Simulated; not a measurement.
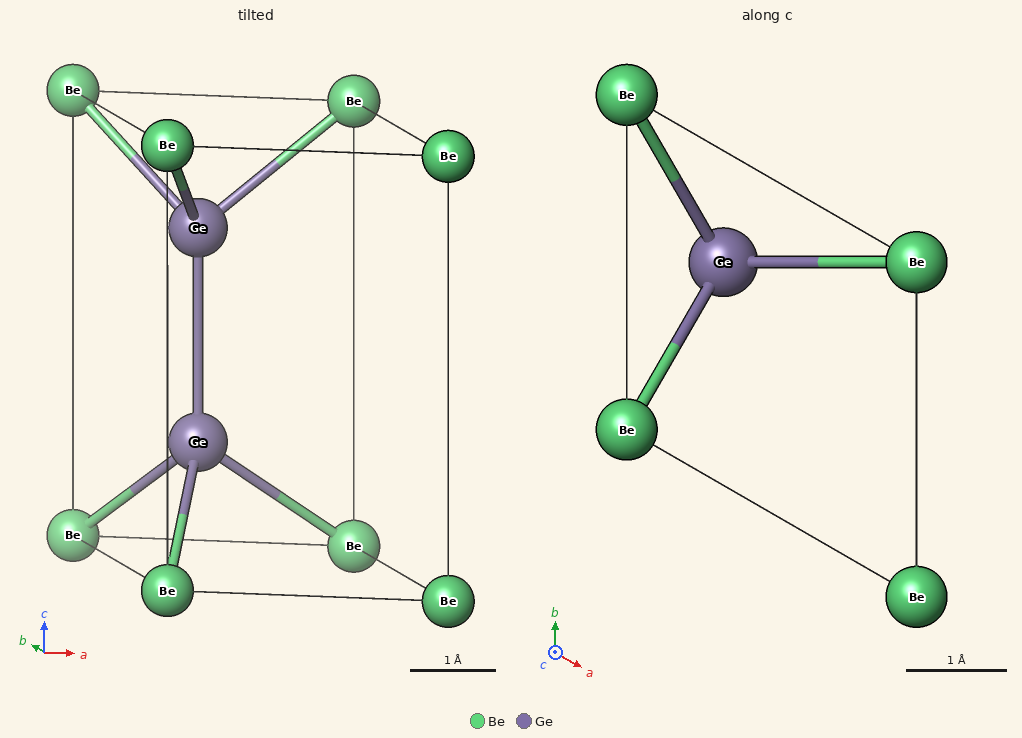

Drawn in the ball-and-stick manner and seen slightly off an axis and along the c axis. Lines trace the edges of the conventional unit cell. Cell: a = 3.37 Å, b = 3.37 Å, c = 5.36 Å, α = 90.00°, β = 90.00°, γ = 120.00°.

The model was built from a random cell made by a generator, so it need not be a real form of the compound. Earlier steps of the study, as a rule a relaxation of our own, may have changed the cell and positions, so they can lie some per cent off the listed ones. A calculation with the program used it as input.

Q: Explain the picture.

A: Composition: BeGe2. The space group is P-6m2 (No. 187); the lattice is primitive hexagonal. The cell has 3 atoms, namely 1 Be, 2 Ge. Counting atoms within bonding range gives coordination numbers of Be 6 and Ge 5.

Computational set-up: unnamed code, DFT PBE, scalar-relativistic, plane waves, PAW, a plane-wave cutoff of 420 eV, k-point mesh 18×18×10, Gaussian smearing of 0.1 eV, no spin polarisation.

Q: What is the band gap, if any?

A: A metal: bands cross the Fermi level.

Q: List the Bader charges.

A: Be +1.21 e; Ge -0.60 e.

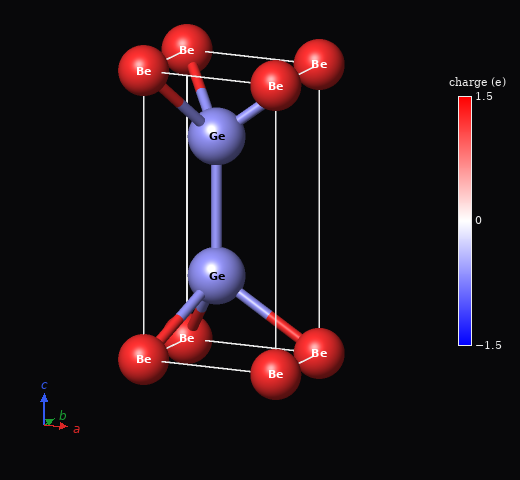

The atoms coloured by those charges. The run's cell of 3 atoms is drawn.

Q: Does this geometry sit at a stationary point of the energy?

A: Yes. All forces vanish to within 0.01 eV/Å. The pressure is 0.0 GPa, close to zero.

Run time: the PBE single point behind this (3 atoms in its input) needed 67 s on one thread of Intel Xeon Platinum 8488C (Sapphire Rapids), with a peak memory of 0.6 GiB. The command was `dft run input.yaml --threads 1 --pin off --max-ram 2560MiB --backend cpu --events-out ev --progress --plain --runs-dir out`. The host was shared with other jobs. The program was a development build.
